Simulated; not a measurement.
BNH4SClF: molecular dynamics (part 1 of 4)

System: BNH4SClF.
Method: RHF/6-31G*.

It belongs to a series of runs on one base structure; here: dynamics from the highest image of the converged band. Figures and captions count atoms from 1; the log counts them from 0 in places.

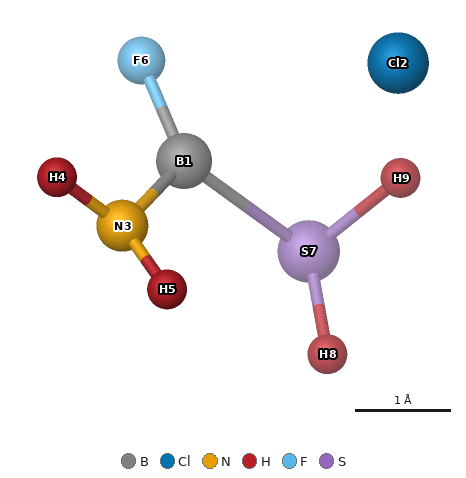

Fig. 1: The structure as given in the input (ball-and-stick view, seen at a tilt; atoms are numbered from 1 in the order of the input).

## Input
```yaml
crystal:
  periodic: [false, false, false]
  atoms:
    - { symbol: B, position_ang: [0.043398, 0.413911, -0.13367] }
    - { symbol: Cl, position_ang: [0.363526, -0.686511, 2.331401] }
    - { symbol: "N", position_ang: [1.24646, 0.220843, -0.793918] }
    - { symbol: H, position_ang: [1.326724, -0.603244, -1.353512] }
    - { symbol: H, position_ang: [2.116516, 0.480671, -0.384621] }
    - { symbol: F, position_ang: [-1.100561, -0.114247, -0.467384] }
    - { symbol: S, position_ang: [-0.228021, 2.050773, 0.92691] }
    - { symbol: H, position_ang: [1.02284, 2.47979, 1.018459] }
    - { symbol: H, position_ang: [-0.17938, 1.234817, 2.044534] }
basis:
  gaussian: { orbitals: "6-31G*" }
hamiltonian:
  xc: hf
md:
  timestep: 0.5
  n_steps: 200
  ensemble: nve
  temperature: 300.0
  initial_velocities: maxwell_boltzmann
  seed: 4910
```

Machine: 1 thread of Arm Neoverse V2, 24 GiB of memory available, shared host.

Launch command:
```bash
dft run input.yaml --threads 1 --pin off --max-ram 2048MiB --backend cpu --events-out ev --progress --plain --runs-dir out
```

## The program's output
```
Engine: dft, aarch64-unknown-linux-gnu
Functional definition: HF
  exchange = exact_x
  correlation = 0
954 factors; integrals over basis functions are off by at most 6.7e-4 eV
mean field evaluation 1: about -28240.6350 eV, gradient 3.8e1 eV
mean field evaluation 2: about -28240.7115 eV, gradient 3.8e1 eV
mean field evaluation 4: about -28244.3179 eV, gradient 3.1e0 eV
mean field evaluation 8: about -28244.3594 eV, gradient 2.3e-1 eV
mean field -28244.35969584 eV, -1037.9610741075 hartree, gradient 6.6e-6 eV, S^2 0.000000; 0 other end points of the search recorded, 0 dependent functions left out
the calculation of the forces begins
reference -28244.35969584 eV, -1037.9610741075 hartree; 29, 29 occupied and 62, 62 virtual orbitals, 954 factors
md step     0: t =     0.00 fs  T =   300.0 K  F+E_penalty+E_count = -28244.35969584 eV  E_kin = 0.271446 eV  conserved = -28244.08824984 eV  (39 SCF iters)
these checks for a lower state are left out or cut short: starts, cluster_reference, orbital_swaps, neighbouring_geometries, increment
954 factors; integrals over basis functions are off by at most 6.6e-4 eV
mean field evaluation 16: about -28244.2354 eV, gradient 2.9e-3 eV
mean field -28244.35527419 eV, -1037.9609116150 hartree, gradient 8.7e-5 eV, S^2 0.000000; 0 other end points of the search recorded, 0 dependent functions left out
the calculation of the forces begins
reference -28244.35527419 eV, -1037.9609116150 hartree; 29, 29 occupied and 62, 62 virtual orbitals, 954 factors
md step     1: t =     0.50 fs  T =   295.2 K  F+E_penalty+E_count = -28244.35527419 eV  E_kin = 0.267074 eV  conserved = -28244.08820002 eV  (35 SCF iters)
[... from here on the SCF iterations and repeated set-up lines of each step are left out, up to the last step ...]
md step     2: t =     1.00 fs  T =   282.1 K  F+E_penalty+E_count = -28244.34324756 eV  E_kin = 0.255212 eV  conserved = -28244.08803588 eV  (36 SCF iters)
md step     3: t =     1.50 fs  T =   263.5 K  F+E_penalty+E_count = -28244.32622301 eV  E_kin = 0.238403 eV  conserved = -28244.08782011 eV  (35 SCF iters)
md step     4: t =     2.00 fs  T =   243.1 K  F+E_penalty+E_count = -28244.30758376 eV  E_kin = 0.219943 eV  conserved = -28244.08764080 eV  (28 SCF iters)
md step     5: t =     2.50 fs  T =   223.9 K  F+E_penalty+E_count = -28244.29013866 eV  E_kin = 0.202576 eV  conserved = -28244.08756236 eV  (28 SCF iters)
md step     6: t =     3.00 fs  T =   207.3 K  F+E_penalty+E_count = -28244.27514503 eV  E_kin = 0.187557 eV  conserved = -28244.08758820 eV  (27 SCF iters)
md step     7: t =     3.50 fs  T =   192.9 K  F+E_penalty+E_count = -28244.26224540 eV  E_kin = 0.174579 eV  conserved = -28244.08766672 eV  (26 SCF iters)
md step     8: t =     4.00 fs  T =   179.6 K  F+E_penalty+E_count = -28244.25024329 eV  E_kin = 0.162513 eV  conserved = -28244.08772998 eV  (27 SCF iters)
md step     9: t =     4.50 fs  T =   166.2 K  F+E_penalty+E_count = -28244.23814433 eV  E_kin = 0.150411 eV  conserved = -28244.08773358 eV  (26 SCF iters)
md step    10: t =     5.00 fs  T =   152.7 K  F+E_penalty+E_count = -28244.22585352 eV  E_kin = 0.138180 eV  conserved = -28244.08767365 eV  (27 SCF iters)
md step    11: t =     5.50 fs  T =   140.0 K  F+E_penalty+E_count = -28244.21425803 eV  E_kin = 0.126680 eV  conserved = -28244.08757851 eV  (27 SCF iters)
md step    12: t =     6.00 fs  T =   129.7 K  F+E_penalty+E_count = -28244.20480132 eV  E_kin = 0.117312 eV  conserved = -28244.08748969 eV  (27 SCF iters)
md step    13: t =     6.50 fs  T =   123.1 K  F+E_penalty+E_count = -28244.19884024 eV  E_kin = 0.111397 eV  conserved = -28244.08744321 eV  (27 SCF iters)
md step    14: t =     7.00 fs  T =   121.2 K  F+E_penalty+E_count = -28244.19708156 eV  E_kin = 0.109625 eV  conserved = -28244.08745661 eV  (27 SCF iters)
md step    15: t =     7.50 fs  T =   123.5 K  F+E_penalty+E_count = -28244.19930539 eV  E_kin = 0.111782 eV  conserved = -28244.08752371 eV  (26 SCF iters)
md step    16: t =     8.00 fs  T =   129.1 K  F+E_penalty+E_count = -28244.20446354 eV  E_kin = 0.116847 eV  conserved = -28244.08761637 eV  (27 SCF iters)
md step    17: t =     8.50 fs  T =   136.4 K  F+E_penalty+E_count = -28244.21111574 eV  E_kin = 0.123418 eV  conserved = -28244.08769727 eV  (26 SCF iters)
md step    18: t =     9.00 fs  T =   144.0 K  F+E_penalty+E_count = -28244.21801404 eV  E_kin = 0.130277 eV  conserved = -28244.08773675 eV  (26 SCF iters)
md step    19: t =     9.50 fs  T =   151.2 K  F+E_penalty+E_count = -28244.22454201 eV  E_kin = 0.136808 eV  conserved = -28244.08773435 eV  (27 SCF iters)
md step    20: t =    10.00 fs  T =   158.0 K  F+E_penalty+E_count = -28244.23071133 eV  E_kin = 0.142989 eV  conserved = -28244.08772244 eV  (27 SCF iters)
md step    21: t =    10.50 fs  T =   164.6 K  F+E_penalty+E_count = -28244.23666668 eV  E_kin = 0.148921 eV  conserved = -28244.08774538 eV  (27 SCF iters)
md step    22: t =    11.00 fs  T =   170.4 K  F+E_penalty+E_count = -28244.24202641 eV  E_kin = 0.154204 eV  conserved = -28244.08782224 eV  (26 SCF iters)
md step    23: t =    11.50 fs  T =   174.3 K  F+E_penalty+E_count = -28244.24560813 eV  E_kin = 0.157684 eV  conserved = -28244.08792451 eV  (27 SCF iters)
md step    24: t =    12.00 fs  T =   174.5 K  F+E_penalty+E_count = -28244.24585855 eV  E_kin = 0.157866 eV  conserved = -28244.08799222 eV  (27 SCF iters)
md step    25: t =    12.50 fs  T =   170.0 K  F+E_penalty+E_count = -28244.24175267 eV  E_kin = 0.153777 eV  conserved = -28244.08797589 eV  (27 SCF iters)
md step    26: t =    13.00 fs  T =   161.0 K  F+E_penalty+E_count = -28244.23354193 eV  E_kin = 0.145672 eV  conserved = -28244.08787038 eV  (27 SCF iters)
md step    27: t =    13.50 fs  T =   149.3 K  F+E_penalty+E_count = -28244.22284177 eV  E_kin = 0.135125 eV  conserved = -28244.08771683 eV  (35 SCF iters)
md step    28: t =    14.00 fs  T =   137.5 K  F+E_penalty+E_count = -28244.21201215 eV  E_kin = 0.124434 eV  conserved = -28244.08757850 eV  (27 SCF iters)
md step    29: t =    14.50 fs  T =   127.9 K  F+E_penalty+E_count = -28244.20319451 eV  E_kin = 0.115687 eV  conserved = -28244.08750741 eV  (28 SCF iters)
md step    30: t =    15.00 fs  T =   121.5 K  F+E_penalty+E_count = -28244.19749900 eV  E_kin = 0.109975 eV  conserved = -28244.08752396 eV  (28 SCF iters)
md step    31: t =    15.50 fs  T =   118.3 K  F+E_penalty+E_count = -28244.19467601 eV  E_kin = 0.107064 eV  conserved = -28244.08761238 eV  (27 SCF iters)
md step    32: t =    16.00 fs  T =   116.7 K  F+E_penalty+E_count = -28244.19335109 eV  E_kin = 0.105622 eV  conserved = -28244.08772957 eV  (27 SCF iters)
md step    33: t =    16.50 fs  T =   114.8 K  F+E_penalty+E_count = -28244.19168857 eV  E_kin = 0.103866 eV  conserved = -28244.08782305 eV  (26 SCF iters)
md step    34: t =    17.00 fs  T =   110.9 K  F+E_penalty+E_count = -28244.18822571 eV  E_kin = 0.100379 eV  conserved = -28244.08784711 eV  (27 SCF iters)
md step    35: t =    17.50 fs  T =   104.8 K  F+E_penalty+E_count = -28244.18258979 eV  E_kin = 0.094808 eV  conserved = -28244.08778151 eV  (27 SCF iters)
md step    36: t =    18.00 fs  T =    97.4 K  F+E_penalty+E_count = -28244.17580350 eV  E_kin = 0.088158 eV  conserved = -28244.08764587 eV  (27 SCF iters)
md step    37: t =    18.50 fs  T =    91.1 K  F+E_penalty+E_count = -28244.16997079 eV  E_kin = 0.082473 eV  conserved = -28244.08749739 eV  (28 SCF iters)
md step    38: t =    19.00 fs  T =    88.4 K  F+E_penalty+E_count = -28244.16738592 eV  E_kin = 0.079980 eV  conserved = -28244.08740622 eV  (28 SCF iters)
md step    39: t =    19.50 fs  T =    90.7 K  F+E_penalty+E_count = -28244.16945744 eV  E_kin = 0.082041 eV  conserved = -28244.08741608 eV  (28 SCF iters)
md step    40: t =    20.00 fs  T =    97.8 K  F+E_penalty+E_count = -28244.17604063 eV  E_kin = 0.088523 eV  conserved = -28244.08751782 eV  (28 SCF iters)
md step    41: t =    20.50 fs  T =   108.2 K  F+E_penalty+E_count = -28244.18556693 eV  E_kin = 0.097908 eV  conserved = -28244.08765926 eV  (28 SCF iters)
md step    42: t =    21.00 fs  T =   119.4 K  F+E_penalty+E_count = -28244.19583788 eV  E_kin = 0.108059 eV  conserved = -28244.08777885 eV  (27 SCF iters)
md step    43: t =    21.50 fs  T =   129.4 K  F+E_penalty+E_count = -28244.20496818 eV  E_kin = 0.117129 eV  conserved = -28244.08783925 eV  (28 SCF iters)
md step    44: t =    22.00 fs  T =   137.2 K  F+E_penalty+E_count = -28244.21197999 eV  E_kin = 0.124143 eV  conserved = -28244.08783716 eV  (27 SCF iters)
md step    45: t =    22.50 fs  T =   142.7 K  F+E_penalty+E_count = -28244.21688168 eV  E_kin = 0.129089 eV  conserved = -28244.08779219 eV  (27 SCF iters)
md step    46: t =    23.00 fs  T =   146.6 K  F+E_penalty+E_count = -28244.22036829 eV  E_kin = 0.132636 eV  conserved = -28244.08773247 eV  (28 SCF iters)
md step    47: t =    23.50 fs  T =   150.0 K  F+E_penalty+E_count = -28244.22337285 eV  E_kin = 0.135688 eV  conserved = -28244.08768459 eV  (28 SCF iters)
md step    48: t =    24.00 fs  T =   153.6 K  F+E_penalty+E_count = -28244.22664359 eV  E_kin = 0.138977 eV  conserved = -28244.08766692 eV  (27 SCF iters)
md step    49: t =    24.50 fs  T =   157.8 K  F+E_penalty+E_count = -28244.23044953 eV  E_kin = 0.142763 eV  conserved = -28244.08768654 eV  (27 SCF iters)
md step    50: t =    25.00 fs  T =   162.2 K  F+E_penalty+E_count = -28244.23447857 eV  E_kin = 0.146743 eV  conserved = -28244.08773523 eV  (27 SCF iters)
md step    51: t =    25.50 fs  T =   166.0 K  F+E_penalty+E_count = -28244.23798316 eV  E_kin = 0.150194 eV  conserved = -28244.08778912 eV  (27 SCF iters)
md step    52: t =    26.00 fs  T =   168.4 K  F+E_penalty+E_count = -28244.24015946 eV  E_kin = 0.152341 eV  conserved = -28244.08781809 eV  (27 SCF iters)
md step    53: t =    26.50 fs  T =   168.9 K  F+E_penalty+E_count = -28244.24059918 eV  E_kin = 0.152794 eV  conserved = -28244.08780539 eV  (41 SCF iters)
md step    54: t =    27.00 fs  T =   167.7 K  F+E_penalty+E_count = -28244.23952457 eV  E_kin = 0.151762 eV  conserved = -28244.08776302 eV  (27 SCF iters)
md step    55: t =    27.50 fs  T =   165.6 K  F+E_penalty+E_count = -28244.23758657 eV  E_kin = 0.149860 eV  conserved = -28244.08772705 eV  (27 SCF iters)
md step    56: t =    28.00 fs  T =   163.1 K  F+E_penalty+E_count = -28244.23531772 eV  E_kin = 0.147588 eV  conserved = -28244.08772951 eV  (27 SCF iters)
md step    57: t =    28.50 fs  T =   160.1 K  F+E_penalty+E_count = -28244.23266265 eV  E_kin = 0.144894 eV  conserved = -28244.08776875 eV  (27 SCF iters)
md step    58: t =    29.00 fs  T =   156.1 K  F+E_penalty+E_count = -28244.22900927 eV  E_kin = 0.141200 eV  conserved = -28244.08780899 eV  (27 SCF iters)
md step    59: t =    29.50 fs  T =   150.2 K  F+E_penalty+E_count = -28244.22373666 eV  E_kin = 0.135930 eV  conserved = -28244.08780639 eV  (26 SCF iters)
md step    60: t =    30.00 fs  T =   142.7 K  F+E_penalty+E_count = -28244.21687709 eV  E_kin = 0.129135 eV  conserved = -28244.08774226 eV  (27 SCF iters)
md step    61: t =    30.50 fs  T =   134.6 K  F+E_penalty+E_count = -28244.20941080 eV  E_kin = 0.121777 eV  conserved = -28244.08763367 eV  (27 SCF iters)
md step    62: t =    31.00 fs  T =   127.6 K  F+E_penalty+E_count = -28244.20301376 eV  E_kin = 0.115492 eV  conserved = -28244.08752216 eV  (27 SCF iters)
md step    63: t =    31.50 fs  T =   123.7 K  F+E_penalty+E_count = -28244.19942004 eV  E_kin = 0.111968 eV  conserved = -28244.08745222 eV  (28 SCF iters)
md step    64: t =    32.00 fs  T =   124.1 K  F+E_penalty+E_count = -28244.19972449 eV  E_kin = 0.112271 eV  conserved = -28244.08745339 eV  (28 SCF iters)
md step    65: t =    32.50 fs  T =   128.6 K  F+E_penalty+E_count = -28244.20391517 eV  E_kin = 0.116385 eV  conserved = -28244.08752998 eV  (28 SCF iters)
md step    66: t =    33.00 fs  T =   136.1 K  F+E_penalty+E_count = -28244.21080370 eV  E_kin = 0.123145 eV  conserved = -28244.08765902 eV  (27 SCF iters)
md step    67: t =    33.50 fs  T =   144.3 K  F+E_penalty+E_count = -28244.21839103 eV  E_kin = 0.130596 eV  conserved = -28244.08779547 eV  (28 SCF iters)
md step    68: t =    34.00 fs  T =   151.1 K  F+E_penalty+E_count = -28244.22458265 eV  E_kin = 0.136698 eV  conserved = -28244.08788506 eV  (28 SCF iters)
md step    69: t =    34.50 fs  T =   154.9 K  F+E_penalty+E_count = -28244.22803438 eV  E_kin = 0.140149 eV  conserved = -28244.08788566 eV  (28 SCF iters)
md step    70: t =    35.00 fs  T =   155.8 K  F+E_penalty+E_count = -28244.22878481 eV  E_kin = 0.140992 eV  conserved = -28244.08779250 eV  (28 SCF iters)
md step    71: t =    35.50 fs  T =   155.4 K  F+E_penalty+E_count = -28244.22830313 eV  E_kin = 0.140652 eV  conserved = -28244.08765083 eV  (28 SCF iters)
md step    72: t =    36.00 fs  T =   156.1 K  F+E_penalty+E_count = -28244.22878299 eV  E_kin = 0.141245 eV  conserved = -28244.08753783 eV  (27 SCF iters)
md step    73: t =    36.50 fs  T =   159.6 K  F+E_penalty+E_count = -28244.23195219 eV  E_kin = 0.144431 eV  conserved = -28244.08752143 eV  (27 SCF iters)
md step    74: t =    37.00 fs  T =   166.3 K  F+E_penalty+E_count = -28244.23804785 eV  E_kin = 0.150432 eV  conserved = -28244.08761624 eV  (27 SCF iters)
md step    75: t =    37.50 fs  T =   174.4 K  F+E_penalty+E_count = -28244.24559874 eV  E_kin = 0.157824 eV  conserved = -28244.08777509 eV  (27 SCF iters)
md step    76: t =    38.00 fs  T =   181.5 K  F+E_penalty+E_count = -28244.25213845 eV  E_kin = 0.164217 eV  conserved = -28244.08792154 eV  (27 SCF iters)
md step    77: t =    38.50 fs  T =   185.0 K  F+E_penalty+E_count = -28244.25537180 eV  E_kin = 0.167376 eV  conserved = -28244.08799534 eV  (27 SCF iters)
md step    78: t =    39.00 fs  T =   183.6 K  F+E_penalty+E_count = -28244.25411440 eV  E_kin = 0.166136 eV  conserved = -28244.08797799 eV  (27 SCF iters)
md step    79: t =    39.50 fs  T =   177.6 K  F+E_penalty+E_count = -28244.24859722 eV  E_kin = 0.160706 eV  conserved = -28244.08789140 eV  (26 SCF iters)
md step    80: t =    40.00 fs  T =   168.4 K  F+E_penalty+E_count = -28244.24014744 eV  E_kin = 0.152370 eV  conserved = -28244.08777779 eV  (26 SCF iters)
md step    81: t =    40.50 fs  T =   157.9 K  F+E_penalty+E_count = -28244.23053293 eV  E_kin = 0.142853 eV  conserved = -28244.08767976 eV  (26 SCF iters)
md step    82: t =    41.00 fs  T =   147.7 K  F+E_penalty+E_count = -28244.22129326 eV  E_kin = 0.133668 eV  conserved = -28244.08762511 eV  (26 SCF iters)
md step    83: t =    41.50 fs  T =   138.9 K  F+E_penalty+E_count = -28244.21329496 eV  E_kin = 0.125675 eV  conserved = -28244.08762034 eV  (27 SCF iters)
md step    84: t =    42.00 fs  T =   131.5 K  F+E_penalty+E_count = -28244.20662443 eV  E_kin = 0.118974 eV  conserved = -28244.08765092 eV  (39 SCF iters)
md step    85: t =    42.50 fs  T =   125.0 K  F+E_penalty+E_count = -28244.20081906 eV  E_kin = 0.113132 eV  conserved = -28244.08768724 eV  (27 SCF iters)
md step    86: t =    43.00 fs  T =   119.0 K  F+E_penalty+E_count = -28244.19532844 eV  E_kin = 0.107630 eV  conserved = -28244.08769858 eV  (26 SCF iters)
md step    87: t =    43.50 fs  T =   113.1 K  F+E_penalty+E_count = -28244.18998575 eV  E_kin = 0.102315 eV  conserved = -28244.08767060 eV  (27 SCF iters)
md step    88: t =    44.00 fs  T =   107.9 K  F+E_penalty+E_count = -28244.18522028 eV  E_kin = 0.097603 eV  conserved = -28244.08761724 eV  (27 SCF iters)
md step    89: t =    44.50 fs  T =   104.2 K  F+E_penalty+E_count = -28244.18184205 eV  E_kin = 0.094268 eV  conserved = -28244.08757412 eV  (27 SCF iters)
md step    90: t =    45.00 fs  T =   102.7 K  F+E_penalty+E_count = -28244.18050758 eV  E_kin = 0.092935 eV  conserved = -28244.08757275 eV  (27 SCF iters)
md step    91: t =    45.50 fs  T =   103.5 K  F+E_penalty+E_count = -28244.18125694 eV  E_kin = 0.093644 eV  conserved = -28244.08761244 eV  (26 SCF iters)
md step    92: t =    46.00 fs  T =   105.9 K  F+E_penalty+E_count = -28244.18352406 eV  E_kin = 0.095866 eV  conserved = -28244.08765838 eV  (28 SCF iters)
md step    93: t =    46.50 fs  T =   109.4 K  F+E_penalty+E_count = -28244.18665566 eV  E_kin = 0.098988 eV  conserved = -28244.08766761 eV  (27 SCF iters)
md step    94: t =    47.00 fs  T =   113.8 K  F+E_penalty+E_count = -28244.19054823 eV  E_kin = 0.102925 eV  conserved = -28244.08762293 eV  (27 SCF iters)
md step    95: t =    47.50 fs  T =   119.8 K  F+E_penalty+E_count = -28244.19590675 eV  E_kin = 0.108362 eV  conserved = -28244.08754504 eV  (28 SCF iters)
md step    96: t =    48.00 fs  T =   128.7 K  F+E_penalty+E_count = -28244.20393571 eV  E_kin = 0.116458 eV  conserved = -28244.08747817 eV  (28 SCF iters)
md step    97: t =    48.50 fs  T =   141.7 K  F+E_penalty+E_count = -28244.21567315 eV  E_kin = 0.128211 eV  conserved = -28244.08746211 eV  (27 SCF iters)
md step    98: t =    49.00 fs  T =   159.0 K  F+E_penalty+E_count = -28244.23137282 eV  E_kin = 0.143860 eV  conserved = -28244.08751262 eV  (27 SCF iters)
md step    99: t =    49.50 fs  T =   179.7 K  F+E_penalty+E_count = -28244.25023939 eV  E_kin = 0.162621 eV  conserved = -28244.08761854 eV  (36 SCF iters)
md step   100: t =    50.00 fs  T =   202.1 K  F+E_penalty+E_count = -28244.27059025 eV  E_kin = 0.182842 eV  conserved = -28244.08774857 eV  (36 SCF iters)
md step   101: t =    50.50 fs  T =   223.8 K  F+E_penalty+E_count = -28244.29034384 eV  E_kin = 0.202481 eV  conserved = -28244.08786236 eV  (36 SCF iters)
md step   102: t =    51.00 fs  T =   242.9 K  F+E_penalty+E_count = -28244.30766409 eV  E_kin = 0.219744 eV  conserved = -28244.08792050 eV  (36 SCF iters)
md step   103: t =    51.50 fs  T =   258.3 K  F+E_penalty+E_count = -28244.32159027 eV  E_kin = 0.233695 eV  conserved = -28244.08789546 eV  (36 SCF iters)
md step   104: t =    52.00 fs  T =   270.4 K  F+E_penalty+E_count = -28244.33246791 eV  E_kin = 0.244683 eV  conserved = -28244.08778461 eV  (36 SCF iters)
md step   105: t =    52.50 fs  T =   281.1 K  F+E_penalty+E_count = -28244.34197924 eV  E_kin = 0.254360 eV  conserved = -28244.08761877 eV  (36 SCF iters)
md step   106: t =    53.00 fs  T =   293.1 K  F+E_penalty+E_count = -28244.35265115 eV  E_kin = 0.265196 eV  conserved = -28244.08745511 eV  (36 SCF iters)
```

Cost: the run behind this (9 atoms in its input) took 5.9 min (wall time) on one thread of Arm Neoverse V2. The machine was shared, and the program was a development build.
